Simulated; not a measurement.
# Amorphous InGaZnO₄ at 5.72 g/cm³: density of states

Amorphous InGaZnO₄ at 5.72 g/cm³. The cell has 84 atoms. It was melted and quenched with a machine-learned potential, then relaxed with the functional used here. Calculated with the PBE functional (a plane-wave cutoff of 420 eV and the Γ point alone). The curves show what each element contributes.

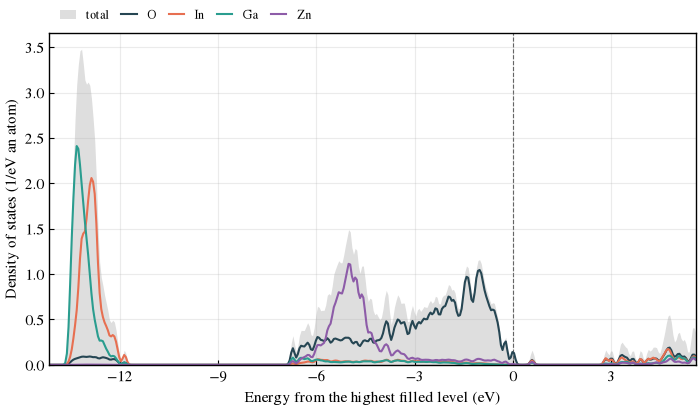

The gap between the highest filled and the lowest empty level is 0.6 eV. Only the Γ point was run; other k-points may narrow this a little. The uppermost 1.5 eV of filled states are almost all O p. Above the gap the curves fall short of the total, since atomic orbitals describe the empty states only in part. The lone peak at 0.6 eV is a single level: the Γ point catches only the bottom of that band, and more k-points would fill the empty stretch above it. PBE as a rule gives too small a gap. Spin–orbit coupling is left out. Another cell of the same composition would give somewhat different levels, above all at the edges of the gap, where single levels can stand apart from the rest.

The run (SCF and DOS, PBE, ZnInGaO4, 84 atoms, k-mesh 1×1×1, cutoff 420 eV) took 28 s on 4 threads of Arm Neoverse V1, shared host.
